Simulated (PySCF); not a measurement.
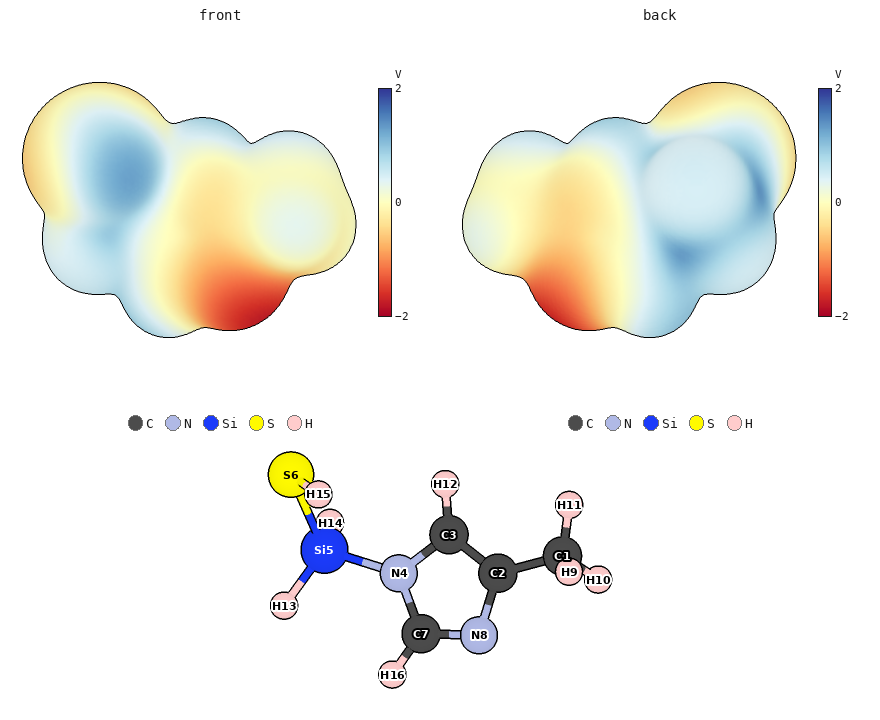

Figure. C$_{4}$H$_{8}$N$_{2}$SSi. The electrostatic potential painted on the density surface at 0.001 e/bohr³, seen from the front and from behind; red is negative and blue positive. The bare structure is drawn below in the same view.

Geometry: GFN2-xTB.

All numbers below come from PBE0/def2-SVPD, SCF density, gas phase (PySCF 2.14.0).

Input

```
{"job": {"kind": "uv", "xc": "PBE0", "basis": "def2-SVPD", "nstates": 8, "ntriplets": 3}, "charge": 0, "multiplicity": 1}
C     -2.747736     0.692427    -0.066657
C     -1.384318     0.146493    -0.291407
C     -0.310902     0.135138     0.544891
N      0.728727    -0.476404    -0.127453
Si     2.333892    -0.799928     0.472498
S      3.048030     0.982101     1.426998
C      0.202930    -0.805862    -1.345184
N     -1.032545    -0.451692    -1.475706
H     -2.938819     1.515643    -0.753381
H     -3.491835    -0.078486    -0.255929
H     -2.845727     1.047719     0.955814
H     -0.188174     0.498371     1.544798
H      3.132657    -1.119626    -0.700824
H      2.292542    -1.818881     1.507999
H      2.411561     1.845758     0.648058
H      0.782118    -1.303828    -2.095926
```

Launched as:

```sh
OMP_NUM_THREADS=1 python probes_run.py task.json out
```

Q: Where is the surface potential most negative and most positive?

A: The most negative region (about −1.7 V) lies over N8, the most positive (about +1.3 V) over Si5 and H15. N8 is a likely acceptor of a hydrogen bond.

The TDDFT PBE0/def2-SVPD run behind this (16 atoms in its input) took 67 s of wall time on one thread of Arm Neoverse V2, with a peak memory of 0.9 GiB. The host was shared, so the time is rough.
